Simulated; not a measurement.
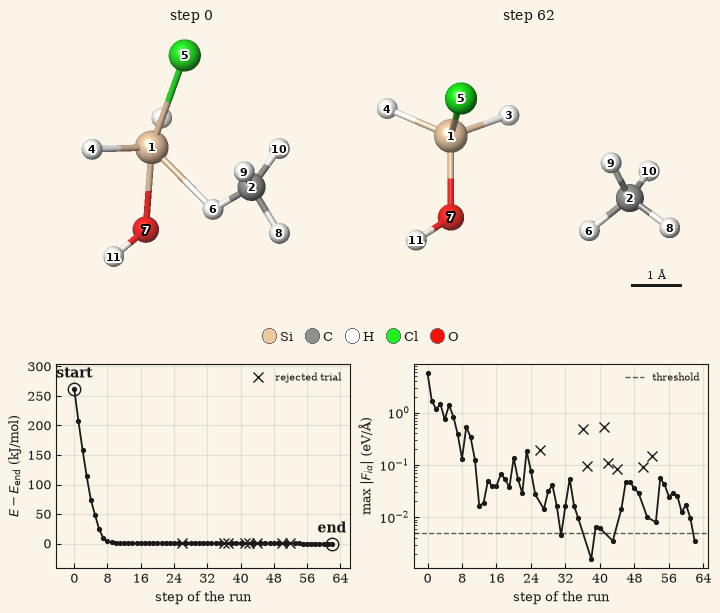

First and last geometry of a relaxation of CH₇ClOSi (started from a transition state, displaced along its imaginary mode), with the history of the run. A ball-and-stick model, seen at a tilt.

The calculation used an electronic-structure code, RKS PBE0-D4/def2-TZVP.

The input:
```yaml
crystal:
  periodic: [false, false, false]
  atoms:
    - {symbol: Si, position_ang: [-0.453507, 0.565203, -0.734571]}
    - {symbol: C, position_ang: [0.355391, -1.006502, 0.734310]}
    - {symbol: H, position_ang: [-1.916063, 0.683961, -0.577652]}
    - {symbol: H, position_ang: [0.453607, 1.194037, -1.704343]}
    - {symbol: Cl, position_ang: [-0.650573, -1.191884, -2.048949]}
    - {symbol: H, position_ang: [0.320382, -0.009037, 0.768749]}
    - {symbol: O, position_ang: [-0.040435, 1.611893, 0.591901]}
    - {symbol: H, position_ang: [0.724150, -1.022214, 1.758376]}
    - {symbol: H, position_ang: [1.095077, -1.444130, 0.061927]}
    - {symbol: H, position_ang: [-0.588369, -1.569250, 0.692855]}
    - {symbol: H, position_ang: [0.700341, 2.188123, 0.457396]}
basis:
  gaussian: {orbitals: def2-TZVP}
hamiltonian: {xc: pbe0, dispersion: d4}
relax: {f_tol: 0.005, max_steps: 200}
```

Run as
```bash
dft run in.yaml --threads 4 --pin off --events-out ev --progress --plain --max-ram 9574MiB
```

Did the run converge, and what did it change?

It converged. The energy falls by 262.5 kJ/mol in 54 accepted moves (62 points after the start). Largest force component: 5.7 eV/Å at the start, 0.0035 eV/Å at the end. The line search rejected the trial steps at points 26, 36, 37, 41, 42, 44, 50, 52 of the run, counted from 0. The forces were under the threshold at step 31 (counted from 0), but the run went on from there. H4 moves most after the best rigid fit: 1.90 Å. Largest moves by element: H 1.90 Å, Cl 1.68 Å, C 0.86 Å, Si 0.80 Å, O 0.80 Å. Among the contacts that change: Si1–H6 1.786 → 3.409 Å, Si1–C2 2.298 → 3.895 Å, Si1–Cl5 2.203 → 2.056 Å, Si1–O7 1.739 → 1.634 Å. Among the angles between lasting bonds that change: Cl5–Si1–O7 163.0° → 111.4°, H6–C2–H8 89.6° → 109.6°, H3–Si1–H4 130.4° → 112.7°. Among other motions, groups turn about Si1–O7 by about 40°. The run took 4.8 min on 4 threads of Intel Xeon @ 2.50GHz, on a shared host.
